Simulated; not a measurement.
C2H11BSSi2: several calculations on one system

Part 1: Relaxation

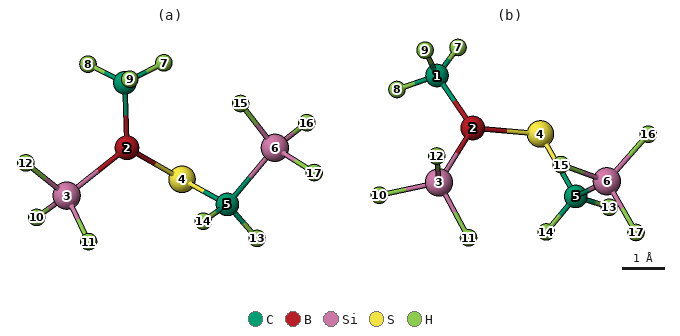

The structure of C₂H₁₁BSSi₂ before (left) and after (right) a relaxation, at one scale.

The picture is a ball-and-stick view, seen face on.

The run was meant to prepare an end point of a later path (hydrogen shift) calculation, from a guessed geometry; whether the relaxed structure still is that end point isn't judged here.

Method: RKS PBE-D4/6-31G*.

The input:
```yaml
crystal:
  periodic: [false, false, false]
  atoms:
    - { symbol: C, position_ang: [0.123, -1.7681, 0.9755] }
    - { symbol: B, position_ang: [0.4435, -0.9722, -0.3839] }
    - { symbol: Si, position_ang: [2.2701, -0.8349, -0.9487] }
    - { symbol: S, position_ang: [-0.8352, -0.2403, -1.4911] }
    - { symbol: C, position_ang: [-0.8376, 1.4349, -0.8263] }
    - { symbol: Si, position_ang: [-1.8985, 1.596, 0.7266] }
    - { symbol: H, position_ang: [-0.9994, -1.7292, 1.1064] }
    - { symbol: H, position_ang: [0.4815, -2.7514, 0.9103] }
    - { symbol: H, position_ang: [0.5523, -1.1862, 1.8637] }
    - { symbol: H, position_ang: [2.4752, -1.5019, -2.2106] }
    - { symbol: H, position_ang: [2.6626, 0.5816, -1.036] }
    - { symbol: H, position_ang: [3.1792, -1.4766, 0.0856] }
    - { symbol: H, position_ang: [-1.2988, 2.1645, -1.5845] }
    - { symbol: H, position_ang: [0.1769, 1.7639, -0.5668] }
    - { symbol: H, position_ang: [-1.3155, 0.7711, 1.8216] }
    - { symbol: H, position_ang: [-3.2491, 1.1317, 0.4527] }
    - { symbol: H, position_ang: [-1.949, 3.0166, 1.1457] }
basis:
  gaussian: { orbitals: "6-31G*" }
hamiltonian:
  xc: pbe
  dispersion: d4
relax:
  f_tol: 0.02
  max_steps: 50
output:
  orbitals: {}
```

Launched with:
```bash
dft run input.yaml --threads 2 --pin off --max-ram 3072MiB --backend cpu --events-out ev --progress --plain --runs-dir out
```

### What changed between the two?

The atom that moves furthest after the best rigid fit is H12 (2.08 Å). By element the largest moves are H 2.08 Å, S 1.19 Å, C 1.18 Å, Si 1.09 Å, B 0.50 Å. Some distances before and after: B2–Si3 1.917 → 2.030 Å, Si3–H10 1.442 → 1.506 Å, C1–H8 1.049 → 1.106 Å, B2–S4 1.843 → 1.786 Å. Among the angles between lasting bonds that change: B2–S4–C5 98.5° → 108.6°, C1–B2–S4 124.5° → 115.3°, B2–C1–H7 106.2° → 115.1°. Among other motions, torsion angles change about B2–S4 by about 85°, B2–Si3 by about 70°. After 38 accepted moves (40 points after the start) the energy has fallen by 1.423 eV. The largest force component goes from 3.4 to 0.0091 eV/Å. The line search rejected the trial steps at points 35, 36 of the run, counted from 0. The forces were under the threshold at step 30 (counted from 0), but the run went on from there.

Part 2: Relaxation

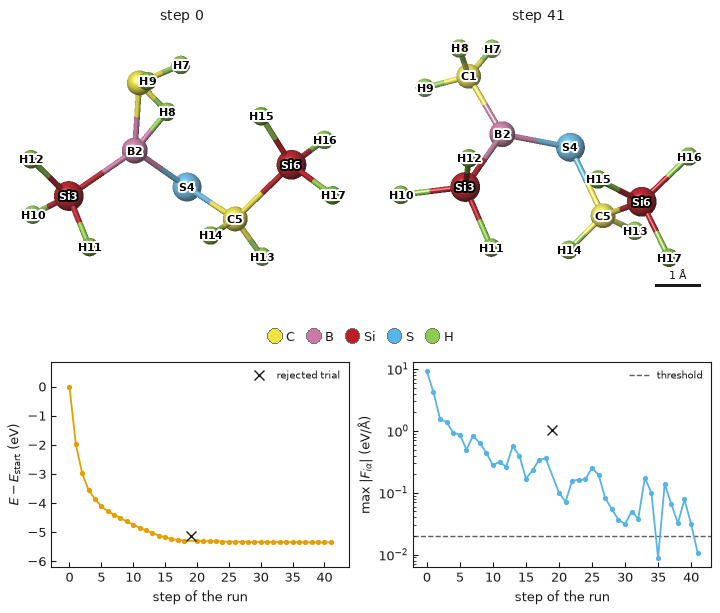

First and last geometry of a relaxation of C2H11BSSi2, with the history of the run. A ball-and-stick model, seen face on.

The run was meant to prepare an end point of a later path (hydrogen shift) calculation, from a guessed geometry; whether the relaxed structure still is that end point isn't judged here.

All numbers below come from RKS PBE-D4/6-31G*.

The input:
```yaml
crystal:
  periodic: [false, false, false]
  atoms:
    - { symbol: C, position_ang: [0.123, -1.7681, 0.9755] }
    - { symbol: B, position_ang: [0.4435, -0.9722, -0.3839] }
    - { symbol: Si, position_ang: [2.2701, -0.8349, -0.9487] }
    - { symbol: S, position_ang: [-0.8352, -0.2403, -1.4911] }
    - { symbol: C, position_ang: [-0.8376, 1.4349, -0.8263] }
    - { symbol: Si, position_ang: [-1.8985, 1.596, 0.7266] }
    - { symbol: H, position_ang: [-0.9994, -1.7292, 1.1064] }
    - { symbol: H, position_ang: [-0.28471, -1.05649, 0.52797] }
    - { symbol: H, position_ang: [0.5523, -1.1862, 1.8637] }
    - { symbol: H, position_ang: [2.4752, -1.5019, -2.2106] }
    - { symbol: H, position_ang: [2.6626, 0.5816, -1.036] }
    - { symbol: H, position_ang: [3.1792, -1.4766, 0.0856] }
    - { symbol: H, position_ang: [-1.2988, 2.1645, -1.5845] }
    - { symbol: H, position_ang: [0.1769, 1.7639, -0.5668] }
    - { symbol: H, position_ang: [-1.3155, 0.7711, 1.8216] }
    - { symbol: H, position_ang: [-3.2491, 1.1317, 0.4527] }
    - { symbol: H, position_ang: [-1.949, 3.0166, 1.1457] }
basis:
  gaussian: { orbitals: "6-31G*" }
hamiltonian:
  xc: pbe
  dispersion: d4
relax:
  f_tol: 0.02
  max_steps: 50
```

Run as
```bash
dft run input.yaml --threads 2 --pin off --max-ram 3072MiB --backend cpu --events-out ev --progress --plain --runs-dir out
```

**Did the run converge, and what did it change?**

It converged. The largest move after the best rigid fit is that of H9, 3.11 Å. Largest moves by element: H 3.11 Å, C 1.18 Å, Si 1.17 Å, S 1.11 Å, B 0.46 Å. Near-neighbour distances that change, for instance: B2–H8 1.170 → 2.222 Å, C1–H8 0.934 → 1.107 Å, B2–Si3 1.917 → 2.029 Å, Si3–H10 1.442 → 1.506 Å. Bonds break, among them: B2–H8 (1.17 → 2.22 Å). Bond angles that change, for instance: B2–C1–H8 46.0° → 110.2°, H7–C1–H8 66.2° → 107.9°, B2–S4–C5 98.5° → 108.6°. Among other motions, torsion angles change about B2–S4 by about 85°, B2–Si3 by about 70°. After 40 accepted moves (41 points after the start) the energy has fallen by 5.350 eV. Largest force component: 9.3 eV/Å at the start, 0.011 eV/Å at the end. The line search rejected the trial step at point 19 of the run, counted from 0. The forces were under the threshold at step 35 (counted from 0), but the run went on from there.

Part 3: Path

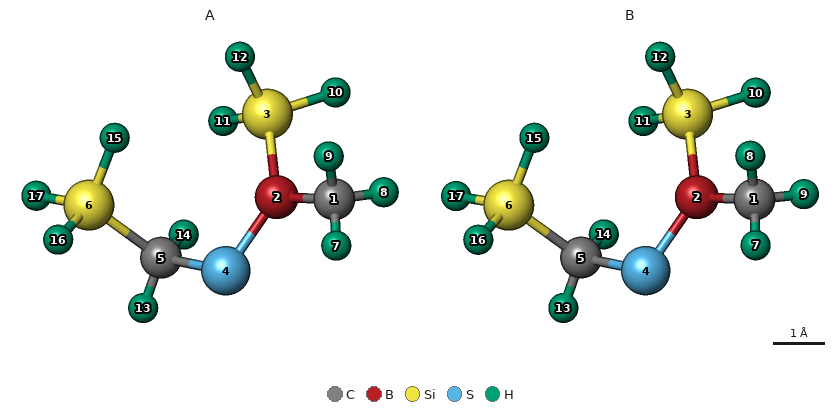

The two relaxed end points of a path for C$_{2}$H$_{11}$BSSi$_{2}$. Style: ball-and-stick. Shown at a tilt.

Theory: RKS PBE-D4/6-31G*.

Settings: 5 movable images; climbing image; force threshold 0.05 eV/Å; iteration limit 60.

Start:
```xyz
17

C     0.2021   -2.7382    0.3925
B     0.1575   -1.2264   -0.0720
Si    1.8909   -0.1729   -0.1425
S    -1.4605   -0.6117   -0.5141
C    -1.3067    1.1651   -0.9869
Si   -1.2152    2.2779    0.5529
H    -0.7756   -3.2501    0.4155
H     0.8776   -3.3177   -0.2649
H     0.6463   -2.8085    1.4041
H     2.9651   -1.0063   -0.7907
H     1.8430    1.1350   -0.8847
H     2.3681    0.1322    1.2526
H    -2.2063    1.4024   -1.5792
H    -0.4300    1.3053   -1.6386
H    -0.0169    1.9042    1.3704
H    -2.4505    2.0889    1.3798
H    -1.1077    3.7203    0.1459
```

End:
```xyz
17

C     0.2023   -2.7389    0.3927
B     0.1576   -1.2263   -0.0689
Si    1.8916   -0.1744   -0.1420
S    -1.4606   -0.6096   -0.5065
C    -1.3045    1.1656   -0.9851
Si   -1.2177    2.2818    0.5532
H    -0.7789   -3.2425    0.4414
H     0.6772   -2.8199    1.3897
H     0.8522   -3.3202   -0.2896
H     2.9628   -1.0098   -0.7917
H     1.8427    1.1325   -0.8853
H     2.3705    0.1304    1.2522
H    -2.2020    1.4005   -1.5812
H    -0.4254    1.3031   -1.6341
H    -0.0175    1.9142    1.3706
H    -2.4523    2.0886    1.3800
H    -1.1164    3.7243    0.1446
```

**Predict the minimum-energy path and its barrier.**

The barrier is about 3.54 eV in both directions, with image 4 at the top; the ends have the same energy. No bond forms or breaks between the ends. Bond angles that change up to the highest image, for instance: B2–C1–H7 115.1° → 55.4°, H7–C1–H8 108.1° → 156.8°. The band converged in 47 iterations. The largest component of the band force went from 180 to 0.044 eV/Å. The climbing image converged on the top of the path. Its vibrational analysis gives one imaginary mode (1422i cm⁻¹), as a transition state must have.

Energies of the converged images:

| image | path (Å) | E (eV) |
| --- | --- | --- |
| 0 | 0.00 | 0.000 |
| 1 | 1.54 | 0.047 |
| 2 | 3.09 | 0.051 |
| 3 | 4.63 | 0.400 |
| 4 | 6.18 | 3.543 |
| 5 | 8.03 | 0.117 |
| 6 | 9.88 | 0.000 |

The geometry at the top of the path:

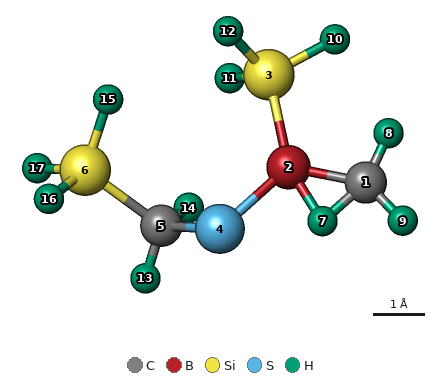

Wall time of the runs: PBE-D4/6-31G* relaxation (2 runs, 17 atoms), 59 to 62 s each; PBE-D4/6-31G* vibrational analysis, 85 s; PBE-D4/6-31G* path search (17 atoms), 5.1 min. They ran on 2 threads of AMD EPYC 9R45 (Zen 5). This isn't a like-for-like benchmark. The hosts were shared, and the program was a development build.
